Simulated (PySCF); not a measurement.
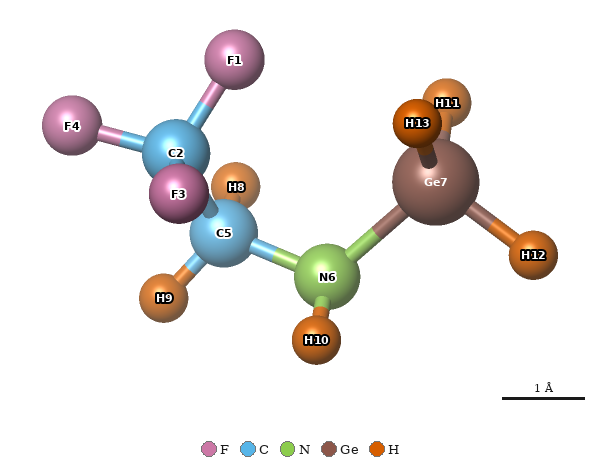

**Figure 1.** The input geometry (ball-and-stick view, seen at a tilt; atoms are numbered from 1 in the order of the input). Sticks mark near contacts. Bond lengths as drawn: C–C 1.52 Å, C–F 1.34 to 1.35 Å, C–H 1.09 Å, C–N 1.44 Å, Ge–H 1.49 to 1.50 Å, Ge–N 1.83 Å and H–N 1.01 Å.

# Run report: C2H6F3GeN, spin–spin coupling calculation

- system: C2H6F3GeN
- method: PW91/pcseg-1 indirect spin-spin coupling, non-relativistic, gas phase (PySCF 2.14.0)

The geometry comes from this level: GFN2-xTB. Figures and captions count atoms from 1; the log counts them from 0 in places.

### Log
```
coarse grid: 53632 points
cycle   1  E = -2510.6820540043  dE =  2.766e-01  |g| = 8.603e-01  |ddm| = 3.611e+00
cycle   2  E = -2510.3251409047  dE =  3.569e-01  |g| = 1.657e+00  |ddm| = 1.852e+00
cycle   3  E = -2510.8143659871  dE = -4.892e-01  |g| = 1.189e-01  |ddm| = 1.289e+00
cycle   4  E = -2510.8167079952  dE = -2.342e-03  |g| = 7.136e-02  |ddm| = 1.896e-01
cycle   5  E = -2510.8177366940  dE = -1.029e-03  |g| = 1.735e-02  |ddm| = 7.552e-02
cycle   6  E = -2510.8177864388  dE = -4.974e-05  |g| = 6.493e-03  |ddm| = 1.925e-02
cycle   7  E = -2510.8177968462  dE = -1.041e-05  |g| = 8.210e-04  |ddm| = 7.003e-03
cycle   8  E = -2510.8177970242  dE = -1.780e-07  |g| = 1.830e-04  |ddm| = 1.398e-03
final grid: 113496 points
cycle   9  E = -2510.8178624066  dE = -1.063e-07  |g| = 2.728e-04  |ddm| = 2.316e-03
cycle  10  E = -2510.8178623907  dE =  1.586e-08  |g| = 3.994e-04  |ddm| = 7.510e-04
cycle  11  E = -2510.8178624225  dE = -3.179e-08  |g| = 8.520e-05  |ddm| = 4.372e-04
cycle  12  E = -2510.8178624239  dE = -1.397e-09  |g| = 1.086e-05  |ddm| = 7.972e-05
cycle  13  E = -2510.8178624239  dE = -1.819e-11  |g| = 4.686e-06  |ddm| = 1.389e-05
```

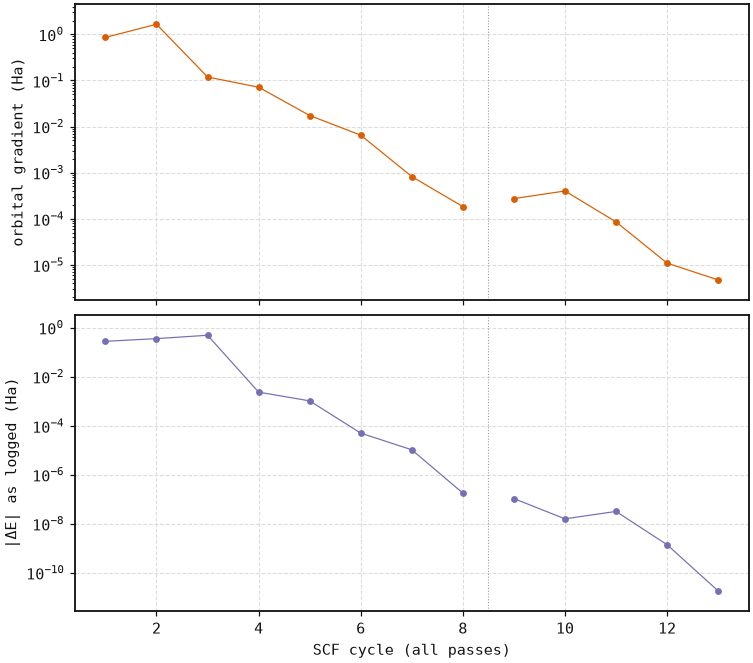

**Figure 2.** Convergence of the self-consistent field: orbital gradient and size of the energy change against the SCF cycle. The dotted line marks the change from a coarse to the final integration grid. The first 8 cycles use a coarse grid, the final grid takes over at cycle 9, and the field converges after 13 cycles in all.

```
converged SCF energy = -2510.8178624239

Indirect spin-spin couplings (Hz)
  i      j    bonds     total        FC       PSO       DSO        SD
  0 F    1 C    1   -307.670  -286.041   -30.767     1.693     7.445
  0 F    2 F    2     78.487    64.658   -31.984     0.411    45.402
  0 F    3 F    2     82.742    61.036   -22.833     0.146    44.393
  0 F    4 C    2     29.186    30.951    -2.896     0.248     0.883
  0 F    5 N    3      0.510     0.452    -0.083    -0.059     0.200
  0 F    7 H    3      2.605     2.049     0.118     1.077    -0.639
  0 F    8 H    3     20.275    21.286     0.678    -1.720     0.032
  0 F    9 H    4     -0.170     0.064     1.204    -1.172    -0.267
  0 F   10 H    5     12.319    11.706    -1.095     1.565     0.144
  0 F   11 H    5     14.397    17.434     0.171    -3.178    -0.030
  0 F   12 H    5     21.291    20.403    -1.678     2.342     0.225
  1 C    2 F    1   -306.594  -281.273   -33.733     1.647     6.765
  1 C    3 F    1   -319.099  -294.531   -33.066     1.564     6.934
  1 C    4 C    1     68.271    69.117    -1.309     0.463         -
  1 C    5 N    2     -0.733    -0.984     0.296    -0.065     0.020
  1 C    7 H    2      0.854     0.472    -0.153     0.535         -
  1 C    8 H    2      1.181     0.865    -0.135     0.451         -
  1 C    9 H    3     -0.711    -0.757    -0.149     0.194         -
  1 C   11 H    4     -0.696    -0.153     0.085    -0.627         -
  1 C   12 H    4      2.616     2.452    -0.098     0.263         -
  2 F    3 F    2     83.691    66.527   -26.806     0.013    43.957
  2 F    4 C    2     31.022    32.362    -2.603     0.196     1.067
  2 F    5 N    3      2.320     1.475     0.975    -0.125    -0.005
  2 F    7 H    3     16.673    17.512     0.909    -1.772     0.025
  2 F    8 H    3     -0.619    -1.625     1.053     0.002    -0.049
  2 F    9 H    4      0.283     0.106    -1.086     1.481    -0.218
  2 F   10 H    5     -0.978    -0.147     0.786    -1.516    -0.101
  2 F   11 H    5     -1.051     0.466     0.245    -1.746    -0.016
  2 F   12 H    5      2.945     1.856    -0.652     1.722     0.019
  3 F    4 C    2     31.380    34.534    -3.842     0.145     0.543
  3 F    5 N    3      2.475     3.284     0.153     0.090    -1.052
  3 F    7 H    3     -2.056    -2.371     0.483     0.130    -0.297
  3 F    8 H    3     -0.689    -0.592    -0.062     0.566    -0.601
  3 F    9 H    4     -1.388    -0.769     0.556    -1.081    -0.093
  3 F   10 H    5     -0.400    -0.138     0.543    -0.782    -0.023
  3 F   11 H    5      1.614     3.044     0.552    -1.984     0.002
  3 F   12 H    5      2.813     3.300     0.404    -0.887    -0.004
  4 C    5 N    1     -8.370    -7.963     0.256    -0.153    -0.510
  4 C    7 H    1    151.183   149.785     0.045     1.353         -
  4 C    8 H    1    150.866   149.494     0.097     1.275         -
  4 C    9 H    2     -0.505    -0.610     0.122    -0.017         -
  4 C   10 H    3      0.596     0.575    -0.074     0.095         -
  4 C   11 H    3      5.333     5.923     0.117    -0.707         -
  4 C   12 H    3     -0.877    -0.623     0.050    -0.303         -
  5 N    7 H    2     -3.348    -3.063    -0.163    -0.110    -0.012
  5 N    8 H    2     -1.182    -0.933    -0.198    -0.056     0.005
  5 N    9 H    1    -69.120   -65.711    -2.440    -0.646    -0.322
  5 N   10 H    2     -4.089    -4.276    -0.011     0.181     0.017
  5 N   11 H    2     -6.976    -7.138    -0.008     0.152     0.019
  5 N   12 H    2      0.615     0.333    -0.079     0.330     0.032
  7 H    8 H    2    -11.361   -11.477     1.416    -1.300         -
  7 H    9 H    3      9.186     9.762     2.249    -2.825         -
  7 H   10 H    4      1.405     0.051    -0.816     2.170         -
  7 H   11 H    4     -1.734     0.246     0.481    -2.461         -
  7 H   12 H    4     -0.783     0.581     0.516    -1.880         -
  8 H    9 H    3      5.047     4.303    -0.041     0.785         -
  8 H   10 H    4     -0.928    -0.336     0.809    -1.401         -
  8 H   11 H    4     -0.192     1.011     0.741    -1.944         -
  8 H   12 H    4     -0.529     0.459     0.869    -1.857         -
  9 H   10 H    3      4.559     7.784     1.288    -4.513         -
  9 H   11 H    3     -0.211    -0.095     0.052    -0.168         -
  9 H   12 H    3     -1.960    -0.750     0.275    -1.484         -
 10 H   11 H    2      0.758     5.413     0.533    -5.188         -
 10 H   12 H    2      7.836    12.209     0.401    -4.774         -
 11 H   12 H    2     12.233    16.441     0.467    -4.675         -
```

This output came from the following input.

### Input file
```
{"job": {"kind": "j", "xc": "PW91", "basis": "pcseg-1"}, "charge": 0, "multiplicity": 1}
F     -1.103028    -0.269879    -1.404497
C     -1.491967    -0.049493    -0.133146
F     -1.582024     1.281362     0.001597
F     -2.728862    -0.543727    -0.014053
C     -0.498580    -0.656941     0.849787
N      0.744163     0.062108     0.864520
Ge     1.615560     0.372476    -0.718041
H     -0.319497    -1.682511     0.512029
H     -0.964156    -0.681286     1.838927
H      0.685212     0.879675     1.458006
H      1.725056    -0.962961    -1.369854
H      2.943470     0.884656    -0.268278
H      0.970264     1.367008    -1.634723
```

The first line tells a small driver script what to run in PySCF; the rest is the geometry in Å.

Launch command:
```bash
OMP_NUM_THREADS=1 python <driver script> task.json out
```

### Summary

```json
{"quantity": "outcome", "value": "converged"}
{"quantity": "total energy", "value": "−2510.817862 hartree"}
{"quantity": "HOMO", "value": "−5.84 eV"}
{"quantity": "LUMO", "value": "−0.23 eV"}
{"quantity": "dipole moment", "value": "1.28 D"}
{"quantity": "hardware", "value": "1 CPU thread, shared host"}
{"quantity": "wall time", "value": "23 s"}
{"quantity": "peak memory", "value": "0.52 GiB"}
```

### Notes

Settings chosen away from the usual ones: PW91/pcseg-1. Spin–orbit coupling is left out, which matters for the heavy atoms.

Hardware: one thread of Arm Neoverse V2. The machine was shared with other jobs.
